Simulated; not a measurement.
**Nudged elastic band of AlH₃O₂**

System: AlH₃O₂.
Method: RKS B3LYP/def2-mTZVP.

One setting was made poor on purpose. It belongs to a series of runs on one base structure; here: band between the two ends. Figures and captions count atoms from 1; the log counts them from 0 in places.

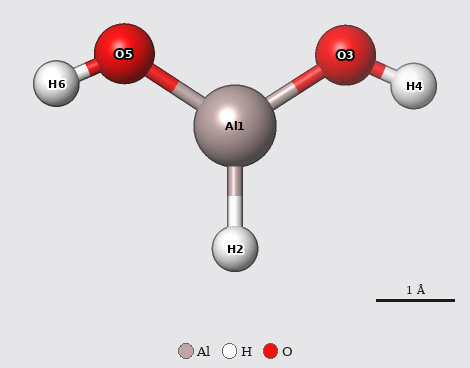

**Figure 1.** The input geometry (ball-and-stick view, seen on its broad side; atoms are numbered from 1 in the order of the input). Sticks mark near contacts. Bond lengths as drawn: Al–H 1.58 Å, Al–O 1.70 Å and H–O 0.96 Å.

Summary

- outcome: converged
- highest image above the start: 3.001 eV
- highest image above the end: 1.440 eV
- hardware: 1 thread of Arm Neoverse V2, 24 GiB of memory available, shared host
- wall time: 84 s
- peak memory: 0.13 GiB

Remarks

A deliberately poor setting: loose force. Whether the highest image is a saddle point, and of what order, was not checked.

The input
```yaml
crystal:
  periodic: [false, false, false]
  atoms:
    - { symbol: Al, position_ang: [0.251804, -0.287493, 0.278422] }
    - { symbol: H, position_ang: [0.058668, -0.199999, 1.840284] }
    - { symbol: O, position_ang: [1.782609, -0.364113, -0.456751] }
    - { symbol: H, position_ang: [2.607003, -0.358174, 0.038534] }
    - { symbol: O, position_ang: [-1.053057, -0.313058, -0.810775] }
    - { symbol: H, position_ang: [-1.973227, -0.275762, -0.533714] }
basis:
  gaussian: { orbitals: def2-mTZVP }
hamiltonian:
  xc: b3lyp
neb:
  order_check: false
  images: 7
  f_tol: 0.5
  max_iterations: 60
  final_atoms:
    - { symbol: Al, position_ang: [-0.59417801, 0.7852195, 0.55655556] }
    - { symbol: H, position_ang: [1.83669802, -0.5284143, 1.29980527] }
    - { symbol: O, position_ang: [1.46813367, -0.11928131, 0.50248717] }
    - { symbol: H, position_ang: [1.20060622, -0.84210454, -0.09841541] }
    - { symbol: O, position_ang: [-0.72671481, -0.47215647, -0.68208285] }
    - { symbol: H, position_ang: [-1.5107451, -0.62186188, -1.22234974] }
  initial_path:
    images:
      - { positions_ang: [[0.251804, -0.287493, 0.278422], [0.058668, -0.199999, 1.840284], [1.782609, -0.364113, -0.456751], [2.607003, -0.358174, 0.038534], [-1.053057, -0.313058, -0.810775], [-1.973227, -0.275762, -0.533714]] }
      - { positions_ang: [[0.18546443, -0.21746761, 0.22057555], [0.3067353, -0.19626123, 1.73954454], [1.82063646, -0.266462, -0.24299874], [2.52483425, -0.48693045, 0.05241533], [-1.17811738, -0.21827297, -0.81882382], [-1.98575307, -0.41320474, -0.59471286]] }
      - { positions_ang: [[0.11912487, -0.14744221, 0.1627291], [0.55480259, -0.19252347, 1.63880507], [1.85866393, -0.16881101, -0.02924647], [2.44266551, -0.6156869, 0.06629665], [-1.30317776, -0.12348793, -0.82687263], [-1.99827914, -0.55064748, -0.65571172]] }
      - { positions_ang: [[0.0527853, -0.07741682, 0.10488266], [0.80286989, -0.1887857, 1.53806561], [1.89669139, -0.07116001, 0.18450579], [2.36049676, -0.74444335, 0.08017798], [-1.42823814, -0.0287029, -0.83492145], [-2.01080521, -0.68809021, -0.71671058]] }
      - { positions_ang: [[-0.01355427, -0.00739142, 0.04703621], [1.05093719, -0.18504794, 1.43732614], [1.93471886, 0.02649098, 0.39825805], [2.27832801, -0.8731998, 0.09405931], [-1.55329852, 0.06608213, -0.84297027], [-2.02333128, -0.82553295, -0.77770944]] }
      - { positions_ang: [[-0.1587102, 0.19076131, 0.17441605], [1.2473774, -0.27088953, 1.40294592], [1.81807256, -0.00995209, 0.42431533], [2.00889757, -0.86542599, 0.04594063], [-1.34665259, -0.06847752, -0.80274841], [-1.89518473, -0.77461518, -0.88886951]] }
      - { positions_ang: [[-0.30386614, 0.38891404, 0.30179589], [1.4438176, -0.35673112, 1.3685657], [1.70142627, -0.04639516, 0.45037261], [1.73946712, -0.85765217, -0.00217805], [-1.14000666, -0.20303717, -0.76252656], [-1.76703819, -0.72369742, -1.00002959]] }
      - { positions_ang: [[-0.44902208, 0.58706677, 0.42917572], [1.64025781, -0.44257271, 1.33418548], [1.58477997, -0.08283824, 0.47642989], [1.47003667, -0.84987836, -0.05029673], [-0.93336073, -0.33759682, -0.7223047], [-1.63889164, -0.67277965, -1.11118966]] }
      - { positions_ang: [[-0.59417801, 0.7852195, 0.55655556], [1.83669802, -0.5284143, 1.29980527], [1.46813367, -0.11928131, 0.50248717], [1.20060622, -0.84210454, -0.09841541], [-0.72671481, -0.47215647, -0.68208285], [-1.5107451, -0.62186188, -1.22234974]] }
```

Run as:
```bash
dft run input.yaml --threads 1 --pin off --max-ram 2048MiB --backend cpu --events-out ev --progress --plain --runs-dir out
```

What the program printed
```
Engine: dft, aarch64-unknown-linux-gnu
Functional definition: B3LYP
  parameter a0 = 0.2
  parameter ax = 0.72
  parameter ac = 0.81
  exchange = (1 - a0 - ax)*slater_x + ax*b88_x + a0*exact_x
  correlation = (1 - ac)*vwn_rpa_c + ac*lyp_c
684 factors; their error is unknown
mean field evaluation 1: about -10733.1323 eV, gradient 8.6e1 eV
mean field evaluation 2: about -10687.3945 eV, gradient 1.7e2 eV
mean field evaluation 4: about -10745.0091 eV, gradient 1.9e0 eV
mean field evaluation 8: about -10745.0595 eV, gradient 9.1e-3 eV
mean field -10745.05951020 eV, -394.8736537370 hartree, gradient 4.6e-5 eV, S^2 0.000000; 0 other end points of the search recorded, 0 dependent functions left out
the calculation of the forces begins
reference -10745.05974125 eV, -394.8736622279 hartree; 16, 16 occupied and 63, 63 virtual orbitals, 684 factors
684 factors; their error is unknown
mean field evaluation 16: about -10674.2943 eV, gradient 1.8e2 eV
mean field -10743.49894229 eV, -394.8163039239 hartree, gradient 1.0e-5 eV, S^2 0.000000; 0 other end points of the search recorded, 0 dependent functions left out
[... from here on the field's lines of each further geometry are left out, up to the last ...]
NEB iter   1: max|band force component| = 2.166e1 eV/Å  barrier→ = 4.0450 eV  barrier← = 2.4844 eV  Δτ_max = 0.1969 Å  (231 SCF iters)
NEB iter   2: max|band force component| = 4.280e0 eV/Å  barrier→ = 3.4721 eV  barrier← = 1.9115 eV  Δτ_max = 0.2000 Å  (225 SCF iters)
NEB iter   3: max|band force component| = 1.676e0 eV/Å  barrier→ = 3.1601 eV  barrier← = 1.5996 eV  Δτ_max = 0.1977 Å  (213 SCF iters)
NEB iter   4: max|band force component| = 7.523e-1 eV/Å  barrier→ = 3.0136 eV  barrier← = 1.4530 eV  Δτ_max = 0.1870 Å  (212 SCF iters)
NEB iter   5: max|band force component| = 6.243e-1 eV/Å  barrier→ = 3.0061 eV  barrier← = 1.4456 eV  Δτ_max = 0.1967 Å  (216 SCF iters)
NEB iter   6: max|band force component| = 3.301e0 eV/Å  barrier→ = 3.0179 eV  barrier← = 1.4573 eV  Δτ_max = 0.1008 Å  (225 SCF iters)
the calculation of the forces begins
reference -10743.44997284 eV, -394.8145043300 hartree; 16, 16 occupied and 63, 63 virtual orbitals, 684 factors
684 factors; their error is unknown
mean field evaluation 576: about -10742.0180 eV, gradient 1.3e-1 eV
mean field -10742.05840872 eV, -394.7633652917 hartree, gradient 1.8e-5 eV, S^2 0.000000; 1 other end points of the search recorded, 0 dependent functions left out
the calculation of the forces begins
reference -10742.05862650 eV, -394.7633732949 hartree; 16, 16 occupied and 63, 63 virtual orbitals, 684 factors
NEB iter   7: max|band force component| = 4.882e-1 eV/Å  barrier→ = 3.0011 eV  barrier← = 1.4405 eV  CI = image 4  Δτ_max = 0.0000 Å  (389 SCF iters)
```

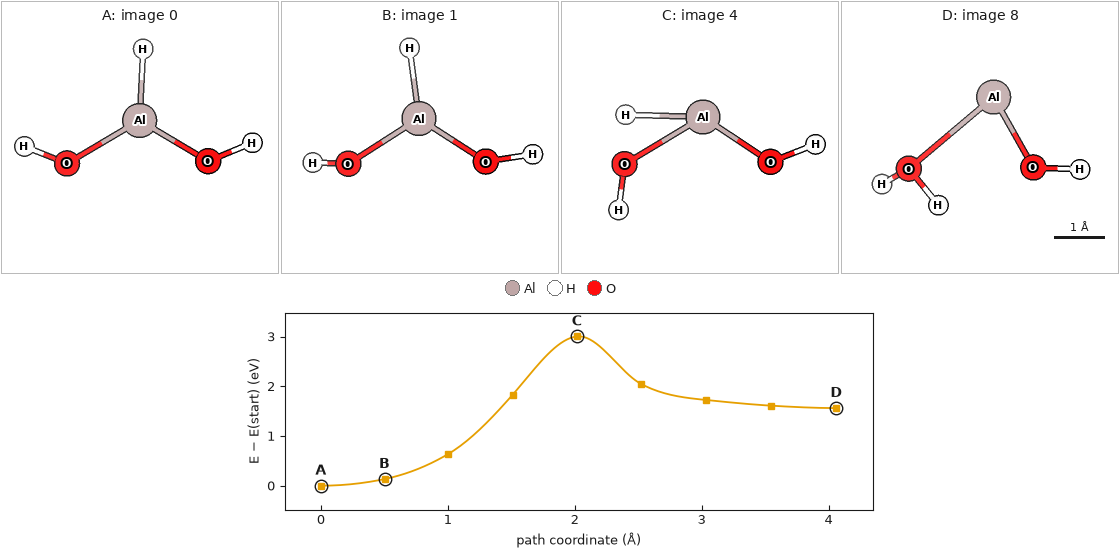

**Figure 2.** Images of the last band (counted from 0; ball-and-stick, seen at a tilt) above the energy along the path; the line is a cubic interpolation that uses the forces. The highest image is number 4, 3.001 eV above the start and 1.441 eV above the end (the climbing image); the end lies 1.561 eV above the start. The path is 4.06 Å long. The band converged in 7 iterations.

```
Total energy: -10742.05862650 eV, -394.7633732949 hartree
Atom 0 at    -0.182696     0.047585     0.508665 Å, force     0.118966    -0.136494    -0.215159 eV/Å
Atom 1 at     1.204355    -0.099989     1.554958 Å, force    -0.235499     0.063136     0.005570 eV/Å
Atom 2 at     1.636580    -0.019321     0.231405 Å, force    -0.081107    -0.027966    -0.018374 eV/Å
Atom 3 at     2.102397    -0.800266    -0.123063 Å, force     0.079785    -0.018312    -0.082492 eV/Å
Atom 4 at    -1.059572    -0.448783    -0.897709 Å, force    -0.098652     0.138029     0.353774 eV/Å
Atom 5 at    -2.027264    -0.477825    -0.918256 Å, force     0.216508    -0.018394    -0.043320 eV/Å
Dipole moment:    -0.122258    -0.177300     0.004798 e Å
this run last wrote the band of iteration 7 to [file]
```

The last band as extended XYZ (Å, eV, eV/Å)
```
6
Properties=species:S:1:pos:R:3:forces:R:3 image=0 energy=-10745.05951
Al    0.2518   -0.2875    0.2784   -0.0031   0.0015   0.0255
H     0.0587   -0.2000    1.8403    0.0025  -0.0013  -0.0230
O     1.7826   -0.3641   -0.4568    0.0023  -0.0001  -0.0008
H     2.6070   -0.3582    0.0385   -0.0074   0.0001  -0.0013
O    -1.0531   -0.3131   -0.8108    0.0004  -0.0001  -0.0020
H    -1.9732   -0.2758   -0.5337    0.0053   0.0000   0.0016
6
Properties=species:S:1:pos:R:3:forces:R:3 image=1 energy=-10744.92650
Al    0.2127   -0.1971    0.3619   -0.0388  -0.0283  -0.2331
H     0.2403   -0.1532    1.9317   -0.3847  -0.0382   0.0473
O     1.7237   -0.1570   -0.3944    0.1137  -0.0581  -0.3321
H     2.4896   -0.5939   -0.0248    0.3389   0.0535   0.1360
O    -1.0288   -0.2482   -0.8021   -0.0298  -0.0258   0.2513
H    -1.9637   -0.4492   -0.7164    0.0008   0.0968   0.1306
6
Properties=species:S:1:pos:R:3:forces:R:3 image=2 energy=-10744.41958
Al    0.1406   -0.1232    0.3934    0.5737  -0.1326  -0.3760
H     0.5333   -0.1123    1.9183   -1.1717  -0.0371   0.3993
O     1.7236    0.0094   -0.2106   -0.0652   0.2243  -0.7987
H     2.2806   -0.7524   -0.0733    0.6190  -0.2270   0.0272
O    -1.0315   -0.3216   -0.8371    0.1977   0.1246   0.5733
H    -1.9727   -0.4984   -0.8346   -0.1535   0.0478   0.1750
6
Properties=species:S:1:pos:R:3:forces:R:3 image=3 energy=-10743.23344
Al    0.0056   -0.0411    0.4500    1.2540  -0.5113  -0.5934
H     0.8768   -0.0911    1.7985   -1.8379   0.1585   1.2575
O     1.6829    0.0138    0.0374    0.1930   0.1479  -1.2034
H     2.1663   -0.7919   -0.1562    0.3043  -0.0940  -0.3902
O    -1.0487   -0.4082   -0.8680    0.0153   0.2671   0.8115
H    -2.0091   -0.4800   -0.9056    0.0712   0.0319   0.1180
6
Properties=species:S:1:pos:R:3:forces:R:3 image=4 energy=-10742.05841
Al   -0.1827    0.0476    0.5087    0.1190  -0.1365  -0.2152
H     1.2044   -0.1000    1.5550   -0.2355   0.0631   0.0056
O     1.6366   -0.0193    0.2314   -0.0811  -0.0280  -0.0184
H     2.1024   -0.8003   -0.1231    0.0798  -0.0183  -0.0825
O    -1.0596   -0.4488   -0.8977   -0.0987   0.1380   0.3538
H    -2.0273   -0.4778   -0.9183    0.2165  -0.0184  -0.0433
6
Properties=species:S:1:pos:R:3:forces:R:3 image=5 energy=-10743.01339
Al   -0.4406    0.1945    0.5634   -0.8136   0.2084  -0.0625
H     1.4962   -0.1304    1.3503    0.9457  -0.2265  -0.6159
O     1.6121   -0.0677    0.3579   -0.1557   0.0096   0.4854
H     2.0529   -0.8702    0.0078   -0.1133   0.0216   0.2411
O    -1.0398   -0.4923   -0.9232   -0.1221   0.1242   0.1407
H    -2.0069   -0.4326   -1.0001    0.2588  -0.1374  -0.1887
6
Properties=species:S:1:pos:R:3:forces:R:3 image=6 energy=-10743.33498
Al   -0.6202    0.4910    0.5385   -0.0411   0.0321  -0.0419
H     1.7769   -0.1641    1.3644    0.2345  -0.0740   0.1687
O     1.5854   -0.1517    0.4173   -0.2464   0.2718  -0.0965
H     1.8494   -1.0131    0.0626   -0.0435  -0.1996  -0.0881
O    -0.9959   -0.4127   -0.9111    0.4545   0.0683   0.3007
H    -1.9218   -0.5480   -1.1157   -0.3579  -0.0984  -0.2431
6
Properties=species:S:1:pos:R:3:forces:R:3 image=7 energy=-10743.44976
Al   -0.6387    0.6607    0.5586    0.0326  -0.1266  -0.1565
H     1.8894   -0.3050    1.3424    0.0917  -0.0925   0.0696
O     1.4987   -0.1509    0.4715   -0.1642   0.2337  -0.0436
H     1.5077   -0.9931   -0.0092   -0.0845  -0.1051  -0.0554
O    -0.8627   -0.4550   -0.7905    0.1603   0.1252   0.2555
H    -1.7206   -0.5553   -1.2168   -0.0360  -0.0346  -0.0695
6
Properties=species:S:1:pos:R:3:forces:R:3 image=8 energy=-10743.49894
Al   -0.5942    0.7852    0.5566   -0.0022   0.0018   0.0030
H     1.8367   -0.5284    1.2998    0.0044  -0.0002   0.0113
O     1.4681   -0.1193    0.5025    0.0000  -0.0038  -0.0100
H     1.2006   -0.8421   -0.0984   -0.0026   0.0019  -0.0019
O    -0.7267   -0.4722   -0.6821    0.0013   0.0041  -0.0010
H    -1.5107   -0.6219   -1.2224   -0.0009  -0.0039  -0.0015
```
